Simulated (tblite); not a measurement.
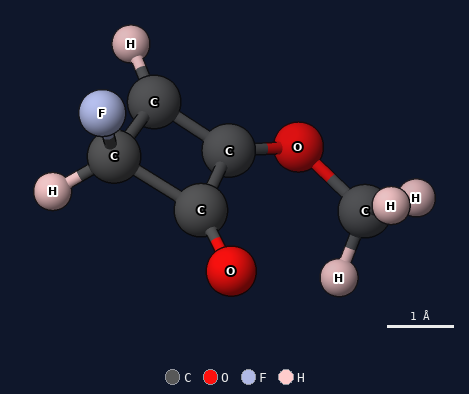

Figure 1. The input geometry (ball-and-stick view, seen at a tilt).

## Molecular dynamics of C5H5FO2

System: C5H5FO2.
Method: GFN2-xTB Langevin dynamics, gas phase (tblite 0.8.0).

### The input
```
{"job": {"kind": "md", "xc": "GFN2-xTB", "basis": "xTB", "temperature": 300, "steps": 2000, "every": 50}, "charge": 0, "multiplicity": 1}
C      2.249625    -0.087172    -0.424073
O      1.288090     0.623394     0.344908
C      0.016369     0.340081     0.093315
C     -1.151148     0.796715     0.605865
C     -2.020770    -0.011820    -0.322435
F     -2.800313    -0.967018     0.290043
C     -0.670996    -0.547112    -0.877292
O     -0.357267    -1.354089    -1.701359
H      3.221213     0.258905    -0.078284
H      2.160764    -1.163926    -0.265194
H      2.136376     0.127851    -1.488899
H     -1.403412     1.463747     1.405183
H     -2.672919     0.520928    -1.020478
```

The first line tells a small driver script what to run in tblite; the rest is the geometry in Å.

Run on 1 CPU thread, shared host.

Launch command:
```bash
OMP_NUM_THREADS=1 python <driver script> task.json out
```

### Output
```
t/fs     T/K      E/eV
    0.0   250.0   -708.73846
   25.0   180.7   -708.48006
   50.0   217.0   -708.38806
   75.0   284.3   -708.58196
  100.0   235.7   -708.47300
  125.0   266.4   -708.41141
  150.0   228.2   -708.29129
  175.0   261.2   -708.33216
  200.0   250.9   -708.16382
  225.0   273.1   -708.18589
  250.0   378.5   -708.30401
  275.0   317.2   -708.30316
  300.0   364.3   -708.17084
  325.0   448.4   -708.24202
  350.0   290.7   -708.03259
  375.0   422.6   -708.27426
  400.0   303.6   -708.08993
  425.0   379.2   -708.28888
  450.0   229.9   -708.04327
  475.0   343.6   -708.20054
  500.0   402.8   -708.15302
  525.0   329.7   -708.02217
  550.0   321.8   -708.02314
  575.0   447.4   -708.13481
  600.0   384.3   -708.21726
  625.0   389.0   -708.11008
  650.0   425.8   -708.04104
  675.0   492.6   -708.28811
  700.0   416.1   -708.16363
  725.0   353.1   -708.03971
  750.0   309.9   -708.09574
  775.0   358.8   -708.13796
  800.0   428.6   -708.17185
  825.0   353.4   -707.95477
  850.0   292.4   -707.97044
  875.0   374.8   -708.03678
  900.0   518.1   -708.36818
  925.0   366.9   -708.21859
  950.0   342.7   -708.08730
  975.0   287.1   -708.14833
 1000.0   449.8   -708.27495
```

### Trajectory as extended XYZ (Å, eV, eV/Å), 8 of the 41 frames kept, from step=0 to step=40
```
13
Properties=species:S:1:pos:R:3:forces:R:3 step=0 time_fs=0.0 energy=-708.73846 temperature=250.0
C     2.2496   -0.0872   -0.4241   -0.0016  -0.0007   0.0004
O     1.2881    0.6234    0.3449    0.0012  -0.0014  -0.0003
C     0.0164    0.3401    0.0933    0.0001   0.0006   0.0004
C    -1.1511    0.7967    0.6059    0.0017  -0.0027   0.0010
C    -2.0208   -0.0118   -0.3224   -0.0011  -0.0007  -0.0008
F    -2.8003   -0.9670    0.2900    0.0032   0.0000  -0.0027
C    -0.6710   -0.5471   -0.8773   -0.0011   0.0044   0.0001
O    -0.3573   -1.3541   -1.7014   -0.0041   0.0008   0.0029
H     3.2212    0.2589   -0.0783   -0.0019  -0.0003   0.0007
H     2.1608   -1.1639   -0.2652    0.0014   0.0002   0.0010
H     2.1364    0.1279   -1.4889    0.0004   0.0007  -0.0022
H    -1.4034    1.4637    1.4052    0.0002   0.0021   0.0004
H    -2.6729    0.5209   -1.0205    0.0015  -0.0030  -0.0010
13
Properties=species:S:1:pos:R:3:forces:R:3 step=6 time_fs=150.0 energy=-708.29129 temperature=228.2
C     2.2045    0.0134    0.0028   -1.0082   0.9517  -0.6605
O     1.0370    0.7869    0.4124    0.6823  -1.8639  -0.4862
C    -0.1179    0.1969    0.0815   -2.0050   2.6846   1.4075
C    -1.3377    0.7240    0.5380    1.5950  -2.7102  -2.3739
C    -2.1514   -0.1148   -0.4608    0.4256   0.8112   0.0091
F    -3.0413   -1.0072    0.0372   -0.0651  -0.6920   0.6127
C    -0.7438   -0.6673   -0.9236   -0.1579  -0.8195  -0.5222
O    -0.3800   -1.4976   -1.7244   -0.3610   0.8751   0.7672
H     2.9903    0.7599    0.0462    0.3204  -0.2817  -0.1884
H     2.3863   -0.8196    0.6643    0.0114  -0.1426   0.2672
H     1.9890   -0.3532   -1.0230    0.5461   0.1593   0.4853
H    -1.5200    1.4107    1.2895   -0.5748   0.8313   0.9248
H    -2.7851    0.4344   -1.1731    0.5910   0.1966  -0.2425
13
Properties=species:S:1:pos:R:3:forces:R:3 step=11 time_fs=275.0 energy=-708.30316 temperature=317.2
C     1.9027    0.0434    0.0242    0.8471   0.6421  -0.3567
O     0.7353    0.6794    0.4237   -0.3989   1.5754   0.4266
C    -0.4160    0.1771    0.1324   -3.2672   0.0094   0.2306
C    -1.7465    0.5301    0.4312    1.9447   0.6116   0.3090
C    -2.3595   -0.5323   -0.4175    0.5424   0.1209  -0.2727
F    -3.1129   -1.4630    0.2286   -0.0233  -0.3392   0.1622
C    -0.8895   -0.8755   -0.7693    2.0981  -2.0150  -2.1945
O    -0.2713   -1.5873   -1.5923   -2.0829   1.6471   2.1102
H     2.6215    0.8473   -0.2764   -0.4722  -0.7865   0.1108
H     2.2133   -0.4472    0.9067    1.1215  -0.6700   1.0013
H     1.7597   -0.7094   -0.7236   -0.0897  -0.1452  -0.7403
H    -2.1753    1.3694    0.9901    0.2496  -0.6746  -0.3273
H    -2.9303   -0.1797   -1.2619   -0.4691   0.0241  -0.4593
13
Properties=species:S:1:pos:R:3:forces:R:3 step=17 time_fs=425.0 energy=-708.28888 temperature=379.2
C     1.5751   -0.4223    0.1896    1.1079  -1.4299   0.0038
O     0.5358    0.4841    0.3833   -0.3075   0.6174  -0.1175
C    -0.6879    0.0907    0.0559   -1.2696   0.0335   1.3115
C    -1.9715    0.5401    0.3886    3.0168  -1.5425  -0.8857
C    -2.6279   -0.6998   -0.1104    0.1157  -0.7142   1.0615
F    -3.1385   -1.4939    0.9297    0.2054   0.1798  -0.2450
C    -1.2068   -1.1513   -0.5387   -0.2629   0.7301  -0.8423
O    -0.7639   -1.9959   -1.2564    0.0308  -0.5712   0.0942
H     2.4501   -0.1051    0.7943   -0.7742  -0.1951   0.0746
H     1.2887   -1.4902    0.3879    0.1136   0.8961   0.4230
H     1.9716   -0.4897   -0.8190   -0.2481   0.4849  -0.6318
H    -2.1883    1.2994    1.0478   -0.9043   1.3987   0.6566
H    -3.4099   -0.6599   -0.8208   -0.8237   0.1126  -0.9029
13
Properties=species:S:1:pos:R:3:forces:R:3 step=23 time_fs=575.0 energy=-708.13481 temperature=447.4
C     1.6433   -0.7957    0.0280    2.2150   0.4718   0.1950
O     0.6743    0.1406    0.3852    0.9113   1.2808   0.3745
C    -0.5925    0.0033    0.1212    0.5671  -2.9621  -0.6693
C    -1.6869    0.6743    0.3816   -3.2644  -0.5861  -1.3941
C    -2.6631   -0.4247   -0.2438    0.6831   1.0159   1.6348
F    -3.5391   -0.9213    0.7357    0.4195   0.1460  -0.7969
C    -1.3488   -1.2365   -0.3616    0.2570   1.7517   0.3972
O    -1.0422   -2.3550   -0.5791    0.0392  -1.1326  -0.3204
H     2.5223   -0.5730    0.6893   -0.3385   0.5530  -0.5479
H     1.4907   -1.7932    0.3631   -1.0481  -1.0548  -0.4885
H     2.0161   -0.6927   -1.0285   -0.7205  -0.2849   0.8075
H    -2.0216    1.6212    0.6674    0.0918   0.9319   0.6221
H    -3.2635   -0.1696   -1.1245    0.1876  -0.1307   0.1859
13
Properties=species:S:1:pos:R:3:forces:R:3 step=29 time_fs=725.0 energy=-708.03971 temperature=353.1
C     1.5873   -0.8762    0.2287   -0.1071   0.2184   0.2914
O     0.5811    0.1352    0.2371    0.0170  -0.5337  -0.1141
C    -0.7002   -0.1767    0.0690    0.1608   1.7738   0.1897
C    -1.7424    0.7000    0.1741   -1.2018   0.8791   0.2400
C    -2.7612   -0.0665   -0.5995    1.7214  -1.5908  -0.5219
F    -3.9075   -0.3709    0.0442   -0.6298  -0.0302   0.3325
C    -1.5297   -1.2537   -0.3971   -1.5678   2.7722  -1.0199
O    -1.5746   -2.4180   -0.3800   -0.0187  -2.4067   0.0430
H     2.3613   -0.5227   -0.4801    0.0269  -0.0359   0.9415
H     1.8335   -1.0005    1.3084    0.6469   0.0451  -0.8804
H     1.2756   -1.8398   -0.1541   -0.5220  -0.1856  -0.0610
H    -2.0500    1.6069    0.7191    0.9179  -0.5781  -0.2921
H    -3.0489    0.2460   -1.6393    0.5561  -0.3276   0.8513
13
Properties=species:S:1:pos:R:3:forces:R:3 step=34 time_fs=850.0 energy=-707.97044 temperature=292.4
C     1.2721   -1.0940    0.3132    3.4100   1.0218   0.8405
O     0.4091   -0.0651    0.6933   -1.3181   0.2802  -0.8748
C    -0.8241   -0.1400    0.1356   -1.3473   1.0271  -0.8145
C    -1.7913    0.7993   -0.2821    3.9147  -0.9298   1.0176
C    -2.7083   -0.1822   -0.8375   -0.0943  -2.4445  -0.4733
F    -3.8790   -0.2863   -0.1743   -1.2580   0.1628   0.2623
C    -1.7120   -1.3021   -0.2586    0.6031   4.3953  -0.0379
O    -1.7297   -2.4265    0.0229   -0.3494  -3.0715   0.2608
H     1.8874   -0.8725   -0.6144   -1.2062  -0.0785   0.3661
H     2.1133   -1.0094    1.0993   -1.1991  -0.5780  -0.6667
H     0.8667   -2.0749    0.2819   -0.4483  -0.6146   0.0192
H    -1.6246    1.8550   -0.2179   -0.7707   0.1279  -0.0755
H    -2.9172   -0.3655   -1.9058    0.0634   0.7019   0.1763
13
Properties=species:S:1:pos:R:3:forces:R:3 step=40 time_fs=1000.0 energy=-708.27495 temperature=449.8
C     1.1605   -1.1520    0.7988    0.9957   1.2854  -0.6159
O     0.3188   -0.0551    0.4400   -0.6503  -0.6971   0.0714
C    -0.9541   -0.3444    0.0948    0.9529   1.3868   0.0658
C    -1.9500    0.5292   -0.2251   -1.0531   0.5593   0.4685
C    -2.9374   -0.5436   -0.6750    1.8597  -0.5686  -0.6403
F    -3.9920   -0.6721    0.1165   -1.6018  -0.0162   0.9563
C    -1.7599   -1.5165   -0.1839   -0.4704  -1.6524  -0.7720
O    -1.6922   -2.7178   -0.0093   -0.0756   1.5167  -0.0861
H     0.9651   -2.0242    0.2160    0.3462  -0.3564  -1.1462
H     2.2136   -0.7361    0.7871   -1.1262  -0.6898  -0.3848
H     0.9736   -1.5074    1.7640   -0.4347  -0.0562   1.9844
H    -2.2180    1.5622    0.0849    0.6184  -0.9364  -0.6312
H    -3.3181   -0.6259   -1.7289    0.6391   0.2249   0.7302
```

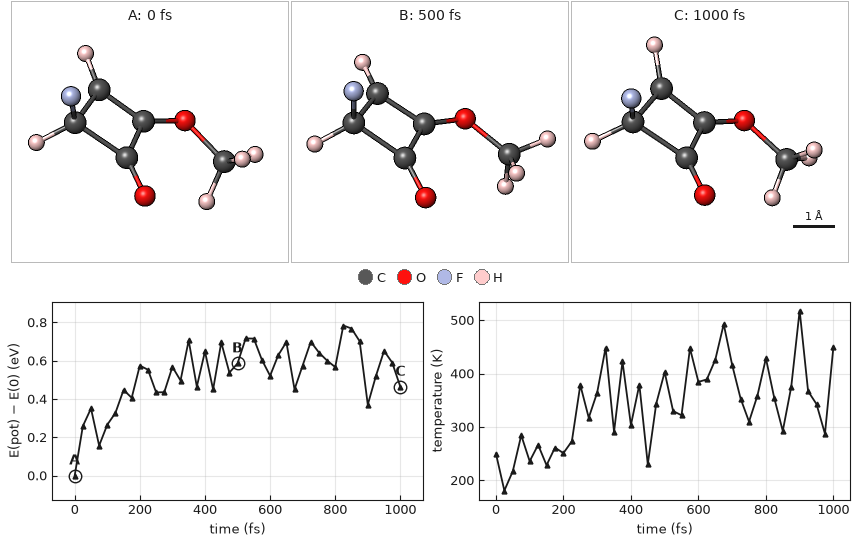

Figure 2. Frames of the molecular dynamics (ball-and-stick, seen at a tilt) above the curves, on which the letters mark them. The trajectory kept here has 41 frames over 1000 fs. The temperature starts at 250 K, ranges from 181 to 518 K and averages 383 K over the second half. The potential energy ends 0.464 eV above its first value. After an unweighted best fit of the last frame on the first, the root-mean-square displacement is 0.93 Å, and H10 has moved furthest (1.99 Å).

### Key numbers

```tsv
quantity	value
outcome	finished
mean temperature over the second half	383 K
trajectory	41 frames kept, 1000 fs
wall time	16 s
peak memory	0.18 GiB
```

Hardware used: one thread of Arm Neoverse N1. The machine was shared with other jobs.
